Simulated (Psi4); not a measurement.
**Single-point calculation of CaO**

CaO (Calcium monoxide), SMILES [O]=[Ca], computed with CCSD(T)/cc-pVTZ, RHF (Psi4 1.11).

The geometry was optimised with BLYP/6-311G**.

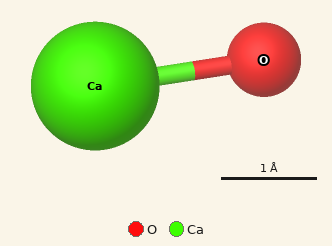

**Figure 1.** The structure (ball-and-stick view, seen at a tilt). Sticks mark near contacts.

**Summary**

```json
{"quantity": "outcome", "value": "converged"}
{"quantity": "total energy", "value": "−751.881129 hartree"}
{"quantity": "SCF energy", "value": "−751.582731 hartree"}
{"quantity": "MP2 energy", "value": "−751.885144 hartree"}
{"quantity": "CCSD energy", "value": "−751.863431 hartree"}
{"quantity": "correlation energy", "value": "−0.298398 hartree"}
{"quantity": "(T) correction", "value": "−0.017698 hartree"}
{"quantity": "basis functions", "value": "73"}
{"quantity": "T1 diagnostic", "value": "0.047"}
{"quantity": "HOMO of the SCF reference", "value": "−7.55 eV"}
{"quantity": "LUMO of the SCF reference", "value": "−0.66 eV"}
{"quantity": "hardware", "value": "1 thread of AMD EPYC (Zen 3), 176 GiB of memory available, shared host"}
{"quantity": "wall time", "value": "34 s"}
{"quantity": "peak memory", "value": "1 GiB"}
```

The record of the run, not the program, notes: large T1.

**Input file (job.py)**
```python
import psi4

psi4.set_memory(1600000000)
psi4.set_num_threads(1)
psi4.core.set_output_file('run.log', False)

molecule = psi4.geometry("""
0 1
O
Ca 1 1.847758
""")

psi4.set_options({
    'reference': 'rhf',
    'scf_type': 'pk',
    'freeze_core': True,
})

e_tot, wfn = psi4.energy("ccsd(t)/cc-pVTZ", return_wfn=True)
print('E =', round(e_tot, 9))
```

Command:
```bash
python job.py
```

**The program's output**
```
=> Loading Basis Set <=

    Name: CC-PVTZ
    Role: ORBITAL
    Keyword: BASIS

         ---------------------------------------------------------
                                   SCF
                              RHF Reference
                        1 Threads,   1525 MiB Core
         ---------------------------------------------------------

  ==> Geometry <==

    Molecular point group: c2v
    Full point group: C_inf_v

    Geometry (in Angstrom), charge = 0, multiplicity = 1:

       Center              X                  Y                   Z               Mass
    ------------   -----------------  -----------------  -----------------  -----------------
         O            0.000000000000     0.000000000000    -1.319594151509    15.994914619570
         CA           0.000000000000     0.000000000000     0.528163848491    39.962590863000

  Running in c2v symmetry.

  Rotational constants: A = ************  B =      0.43224  C =      0.43224 [cm^-1]
  Rotational constants: A = ************  B =  12958.35280  C =  12958.35280 [MHz]
  Nuclear repulsion =   45.822209243418236

  Charge       = 0
  Multiplicity = 1
  Electrons    = 28
  Nalpha       = 14
  Nbeta        = 14

  ==> Algorithm <==

  SCF Algorithm Type is PK.
  DIIS enabled.
  MOM disabled.
  Fractional occupation disabled.
  Guess Type is SAD.
  Energy threshold   = 1.00e-08
  Density threshold  = 1.00e-08
  Integral threshold = 1.00e-12

  ==> Primary Basis <==

  Basis Set: CC-PVTZ
    Blend: CC-PVTZ
    Number of shells: 25
    Number of basis functions: 73
    Number of Cartesian functions: 84
    Spherical Harmonics?: true
    Max angular momentum: 3

  ==> Integral Setup <==

  Using in-core PK algorithm.
   Calculation information:
      Number of atoms:                   2
      Number of AO shells:              25
      Number of primitives:            145
      Number of atomic orbitals:        84
      Number of basis functions:        73

      Integral cutoff                 1.00e-12
      Number of threads:                 1

  Performing in-core PK
  Using 7298102 doubles for integral storage.
  We computed 52975 shell quartets total.
  Whereas there are 52975 unique shell quartets.

  ==> DiskJK: Disk-Based J/K Matrices <==

    J tasked:                  Yes
    K tasked:                  Yes
    wK tasked:                  No
    Memory [MiB]:             1144
    Schwarz Cutoff:          1E-12

  Minimum eigenvalue in the overlap matrix is 4.9122254015E-03.
  Reciprocal condition number of the overlap matrix is 1.3749197007E-03.
    Using symmetric orthogonalization.

  ==> Pre-Iterations <==

  SCF Guess: Superposition of Atomic Densities via on-the-fly atomic UHF (no occupation information).

   -------------------------
    Irrep   Nso     Nmo
   -------------------------
     A1        32      32
     A2         7       7
     B1        17      17
     B2        17      17
   -------------------------
    Total      73      73
   -------------------------

  ==> Iterations <==

                        Total Energy        Delta E     RMS |[F,P]|

   @RHF iter SAD:  -750.57500989505934   -7.50575e+02   0.00000e+00
   @RHF iter   1:  -751.17022301905888   -5.95213e-01   2.31784e-02 DIIS/ADIIS
   @RHF iter   2:  -743.68322509838629    7.48700e+00   4.58971e-02 DIIS/ADIIS
   @RHF iter   3:  -751.52777200756032   -7.84455e+00   6.69711e-03 DIIS/ADIIS
   @RHF iter   4:  -751.57775618902406   -4.99842e-02   1.95020e-03 DIIS/ADIIS
   @RHF iter   5:  -751.58227336169330   -4.51717e-03   8.42057e-04 DIIS/ADIIS
   @RHF iter   6:  -751.58269755784818   -4.24196e-04   2.02085e-04 DIIS/ADIIS
   @RHF iter   7:  -751.58272178485765   -2.42270e-05   1.07265e-04 DIIS/ADIIS
   @RHF iter   8:  -751.58273046799138   -8.68313e-06   1.19762e-05 DIIS
   @RHF iter   9:  -751.58273079146318   -3.23472e-07   7.74424e-06 DIIS
   @RHF iter  10:  -751.58273088820999   -9.67468e-08   1.34238e-06 DIIS
   @RHF iter  11:  -751.58273089777072   -9.56072e-09   9.54268e-07 DIIS
   @RHF iter  12:  -751.58273089869897   -9.28253e-10   1.17424e-07 DIIS
   @RHF iter  13:  -751.58273089875763   -5.86624e-11   3.70350e-08 DIIS
   @RHF iter  14:  -751.58273089876695   -9.32232e-12   1.35837e-08 DIIS
   @RHF iter  15:  -751.58273089876866   -1.70530e-12   4.40838e-09 DIIS
  Energy and wave function converged.

  ==> Post-Iterations <==

    Orbital Energies [Eh]
    ---------------------

    Doubly Occupied:

       1A1  -149.258675     2A1   -20.352179     3A1   -16.704788
       4A1   -13.513995     1B2   -13.513879     1B1   -13.513879
       5A1    -2.137064     6A1    -1.275522     2B2    -1.248050
       2B1    -1.248050     7A1    -0.971521     8A1    -0.286547
       3B2    -0.277387     3B1    -0.277387

    Virtual:

       9A1    -0.024405     4B2     0.024476     4B1     0.024476
      10A1     0.054954    11A1     0.101801    12A1     0.101976
       1A2     0.101976     5B1     0.142180     5B2     0.142180
      13A1     0.152193     6B1     0.191571     6B2     0.191571
      14A1     0.239720    15A1     0.255632     2A2     0.255632
       7B2     0.304903     7B1     0.304903    16A1     0.410872
       8B2     0.546749     8B1     0.546749     3A2     0.561297
      17A1     0.561297    18A1     0.581995     9B2     0.623244
       9B1     0.623244    19A1     0.663203     4A2     0.738656
      20A1     0.738656    21A1     0.754471    10B2     0.803140
      10B1     0.803140    11B2     0.861643    11B1     0.861643
      22A1     1.064527    12B2     1.132901    12B1     1.132901
      23A1     1.258119    24A1     1.906780     5A2     2.006582
      25A1     2.006582    13B2     2.173837    13B1     2.173837
      26A1     2.509403    14B2     4.426750    14B1     4.426750
      27A1     4.490570    15B1     5.774462    15B2     5.774462
       6A2     5.780548    28A1     5.780548    29A1     5.786890
      16B1     5.787611    16B2     5.787611     7A2     6.982908
      30A1     6.982908    17B2     7.108528    17B1     7.108528
      31A1     7.153629    32A1     9.900724

    Final Occupation by Irrep:
             A1    A2    B1    B2
    DOCC [     8,    0,    3,    3 ]
    NA   [     8,    0,    3,    3 ]
    NB   [     8,    0,    3,    3 ]

  @RHF Final Energy:  -751.58273089876866

   => Energetics <=

    Nuclear Repulsion Energy =             45.8222092434182358
    One-Electron Energy =               -1125.6520345075271052
    Two-Electron Energy =                 328.2470943653401605
    Total Energy =                       -751.5827308987686592

Computation Completed

Properties will be evaluated at   0.000000,   0.000000,   0.000000 [a0]

Properties computed using the SCF density matrix

 Multipole Moments:

 ------------------------------------------------------------------------------------
     Multipole            Electronic (a.u.)      Nuclear  (a.u.)        Total (a.u.)
 ------------------------------------------------------------------------------------

 L = 1.  Multiply by 2.5417464519 to convert [e a0] to [Debye]
 Dipole X            :          0.0000000            0.0000000            0.0000000
 Dipole Y            :          0.0000000            0.0000000            0.0000000
 Dipole Z            :          4.4547551            0.0123281            4.4670833
 Magnitude           :                                                    4.4670833

 ------------------------------------------------------------------------------------

	total time  =         17 seconds =       0.28 minutes
 MINTS: Wrapper to libmints.

   Calculation information:
      Number of threads:                 1
      Number of atoms:                   2
      Number of AO shells:              25
      Number of SO shells:              25
      Number of primitives:            145
      Number of atomic orbitals:        84
      Number of basis functions:        73

      Number of irreps:                  4
      Integral cutoff                 1.00e-12
      Number of functions per irrep: [  32    7   17   17 ]

 OEINTS: Overlap, kinetic, potential, dipole, and quadrupole integrals
         stored in file 35.

      Computing two-electron integrals...done
      Computed 732613 non-zero two-electron integrals.
        Stored in file 33.

	Wfn Parameters:
	--------------------
	Wavefunction         = CCSD_T
	Number of irreps     = 4
	Number of MOs        = 73
	Number of active MOs = 63
	AO-Basis             = NONE
	Semicanonical        = false
	Reference            = RHF
	Print Level          = 1

	IRREP	# MOs	# FZDC	# DOCC	# SOCC	# VIRT	# FZVR
	-----	-----	------	------	------	------	------
	 A1	   32	    6	    2	    0	    24	    0
	 A2	   7	    0	    0	    0	    7	    0
	 B1	   17	    2	    1	    0	    14	    0
	 B2	   17	    2	    1	    0	    14	    0
	Transforming integrals...
	IWL integrals will be deleted.
	(OO|OO)...
	Presorting SO-basis two-electron integrals.
	Sorting File: SO Ints (nn|nn) nbuckets = 1
	Constructing frozen core operators
	Starting first half-transformation.
	Sorting half-transformed integrals.
	First half integral transformation complete.
	Starting second half-transformation.
	Two-electron integral transformation complete.
	(OO|OV)...
	Starting second half-transformation.
	Two-electron integral transformation complete.
	(OO|VV)...
	Starting second half-transformation.
	Two-electron integral transformation complete.
	(OV|OO)...
	Starting first half-transformation.
	Sorting half-transformed integrals.
	First half integral transformation complete.
	Starting second half-transformation.
	Two-electron integral transformation complete.
	(OV|OV)...
	Starting second half-transformation.
	Two-electron integral transformation complete.
	(OV|VV)...
	Starting second half-transformation.
	Two-electron integral transformation complete.
	(VV|OO)...
	Starting first half-transformation.
	Sorting half-transformed integrals.
	First half integral transformation complete.
	Starting second half-transformation.
	Two-electron integral transformation complete.
	(VV|OV)...
	Starting second half-transformation.
	Two-electron integral transformation complete.
	(VV|VV)...
	Starting second half-transformation.
	Two-electron integral transformation complete.
	Frozen core energy     =   -778.19666404958593

	Size of irrep 0 of <ab|cd> integrals:      1.034 (MW) /      8.274 (MB)
	Size of irrep 1 of <ab|cd> integrals:      0.530 (MW) /      4.240 (MB)
	Size of irrep 2 of <ab|cd> integrals:      0.753 (MW) /      6.027 (MB)
	Size of irrep 3 of <ab|cd> integrals:      0.753 (MW) /      6.027 (MB)
	Total:                                     3.071 (MW) /     24.569 (MB)

	Size of irrep 0 of <ia|bc> integrals:      0.077 (MW) /      0.618 (MB)
	Size of irrep 1 of <ia|bc> integrals:      0.031 (MW) /      0.245 (MB)
	Size of irrep 2 of <ia|bc> integrals:      0.051 (MW) /      0.410 (MB)
	Size of irrep 3 of <ia|bc> integrals:      0.051 (MW) /      0.410 (MB)
	Total:                                     0.210 (MW) /      1.682 (MB)

	Size of irrep 0 of tijab amplitudes:       0.006 (MW) /      0.049 (MB)
	Size of irrep 1 of tijab amplitudes:       0.001 (MW) /      0.012 (MB)
	Size of irrep 2 of tijab amplitudes:       0.003 (MW) /      0.028 (MB)
	Size of irrep 3 of tijab amplitudes:       0.003 (MW) /      0.028 (MB)
	Total:                                     0.015 (MW) /      0.116 (MB)

	Nuclear Rep. energy          =     45.82220924341824
	SCF energy                   =   -751.58273089876866
	One-electron energy          =    -34.79086868948608
	Two-electron energy          =     15.58259259688445
	Reference energy             =   -751.58273089876934

	total time  =          1 seconds =       0.02 minutes
            **************************
            *                        *
            *        CCENERGY        *
            *                        *
            **************************

    Nuclear Rep. energy (wfn)     =   45.822209243418236
    SCF energy          (wfn)     = -751.582730898768659
    Reference energy    (file100) = -751.582730898769341

    Input parameters:
    -----------------
    Wave function   =     CCSD_T
    Reference wfn   =     RHF
    Brueckner       =     No
    Memory (Mbytes) =     1600.0
    Maxiter         =     50
    R_Convergence   =     1.0e-07
    E_Convergence   =     1.0e-06
    Restart         =     Yes
    DIIS            =     Yes
    AO Basis        =     NONE
    ABCD            =     NEW
    Cache Level     =     2
    Cache Type      =     LOW
    Print Level     =     1
    Num. of threads =     1
    # Amps to Print =     10
    Print MP2 Amps? =     No
    Analyze T2 Amps =     No
    Print Pair Ener =     No
    Local CC        =     No
    SCS-MP2         =     False
    SCSN-MP2        =     False
    SCS-CCSD        =     False

MP2 correlation energy -0.3024134793776208
                Solving CC Amplitude Equations
                ------------------------------
  Iter             Energy              RMS        T1Diag      D1Diag    New D1Diag    D2Diag
  ----     ---------------------    ---------   ----------  ----------  ----------   --------
     0        -0.302413479377621    0.000e+00    0.000000    0.000000    0.000000    0.155852
     1        -0.259782440208687    1.427e-01    0.040814    0.087363    0.087363    0.129267
     2        -0.275922009460782    1.242e-01    0.027103    0.055329    0.055329    0.142332
     3        -0.279366791426778    3.130e-02    0.030495    0.066622    0.066622    0.146202
     4        -0.281062282031051    1.630e-02    0.036760    0.083503    0.083503    0.149440
     5        -0.280629412044138    8.893e-03    0.039544    0.092531    0.092531    0.150080
     6        -0.280539535003270    6.241e-03    0.041294    0.099132    0.099132    0.150133
     7        -0.280742600437018    4.601e-03    0.044844    0.111580    0.111580    0.152077
     8        -0.280698032121441    2.477e-03    0.045963    0.115536    0.115536    0.152535
     9        -0.280591102903434    1.510e-03    0.046596    0.117819    0.117819    0.152808
    10        -0.280712240006480    9.748e-04    0.046954    0.118984    0.118984    0.153112
    11        -0.280730091946371    6.508e-04    0.047455    0.120474    0.120474    0.153341
    12        -0.280689165893775    3.037e-04    0.047349    0.120100    0.120100    0.153266
    13        -0.280705100343962    1.296e-04    0.047394    0.120232    0.120232    0.153290
    14        -0.280703499303782    6.208e-05    0.047414    0.120288    0.120288    0.153291
    15        -0.280700382608490    2.892e-05    0.047406    0.120257    0.120257    0.153282
    16        -0.280700003702817    1.725e-05    0.047409    0.120264    0.120264    0.153281
    17        -0.280700488403612    6.437e-06    0.047411    0.120271    0.120271    0.153282
    18        -0.280700534522830    2.558e-06    0.047411    0.120272    0.120272    0.153282
    19        -0.280700386003748    1.180e-06    0.047411    0.120271    0.120271    0.153281
    20        -0.280700428373864    7.165e-07    0.047411    0.120271    0.120271    0.153281
    21        -0.280700425070102    3.639e-07    0.047411    0.120271    0.120271    0.153281
    22        -0.280700414076097    1.823e-07    0.047411    0.120271    0.120271    0.153281
    23        -0.280700414605455    9.021e-08    0.047411    0.120271    0.120271    0.153281

    Iterations converged.

    Largest TIA Amplitudes:
              1   0         0.1053854243
              1   2        -0.0463384926
              2  34        -0.0305847347
              3  48        -0.0305847347
              1   5         0.0270591045
              2  32        -0.0189788543
              3  46        -0.0189788543
              2  39         0.0133589710
              3  53         0.0133589710
              1   7        -0.0116904972

    Largest TIjAb Amplitudes:
      2   2  34  34        -0.0364607795
      3   3  48  48        -0.0364607795
      2   2  39  39        -0.0310256750
      3   3  53  53        -0.0310256750
      1   1   0   0        -0.0281970152
      2   3  34  48        -0.0263191035
      3   2  48  34        -0.0263191035
      2   3  39  53        -0.0207437644
      3   2  53  39        -0.0207437644
      1   1  14  14        -0.0189907325

    SCF energy       (wfn)                    = -751.582730898768659
    Reference energy (file100)                = -751.582730898769341

    Opposite-spin MP2 correlation energy      =   -0.217289087629405
    Same-spin MP2 correlation energy          =   -0.085124391748216
    Singles MP2 correlation energy            =   -0.000000000000000
    MP2 correlation energy                    =   -0.302413479377621
      * MP2 total energy                      = -751.885144378146947

    Opposite-spin CCSD correlation energy     =   -0.213840503942837
    Same-spin CCSD correlation energy         =   -0.066859910662617
    Singles CCSD correlation energy           =    0.000000000000000
    CCSD correlation energy                   =   -0.280700414605455
      * CCSD total energy                     = -751.863431313374804

            **************************
            *                        *
            *        CCTRIPLES       *
            *                        *
            **************************

    Wave function   =    CCSD_T
    Reference wfn   =      RHF

    Nuclear Rep. energy (wfn)                =   45.822209243418236
    SCF energy          (wfn)                = -751.582730898768659
    Reference energy    (file100)            = -751.582730898769341
    CCSD energy         (file100)            =   -0.280700414605455
    Total CCSD energy   (file100)            = -751.863431313374804

    Number of ijk index combinations:               20
    Approx. words needed per explicit thread:           55296
    Number of threads for explicit ijk threading:    1

    MKL num_threads set to 1 for explicit threading.

    (T) energy                                =   -0.017697914202588
      * CCSD(T) total energy                  = -751.881129227577389
```

**Standard output**
```
E = -751.881129228
```

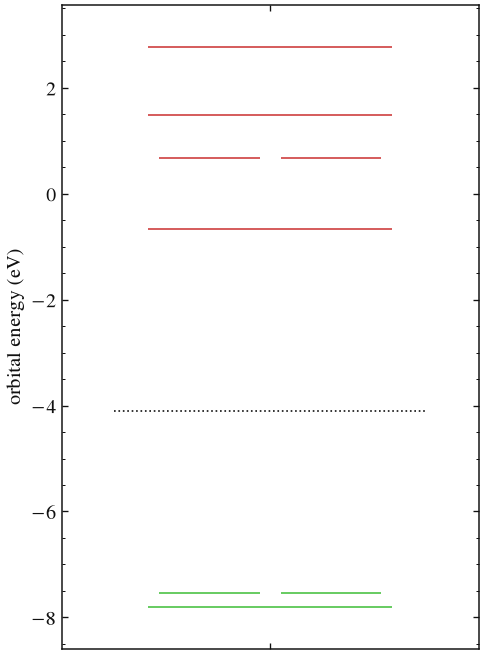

**Figure 2.** Orbital energies near the frontier (SCF reference); the dotted line parts filled from empty levels, and levels within 0.02 eV of each other stand side by side. Highest filled −7.55 eV, lowest empty −0.66 eV, 6.89 eV apart.
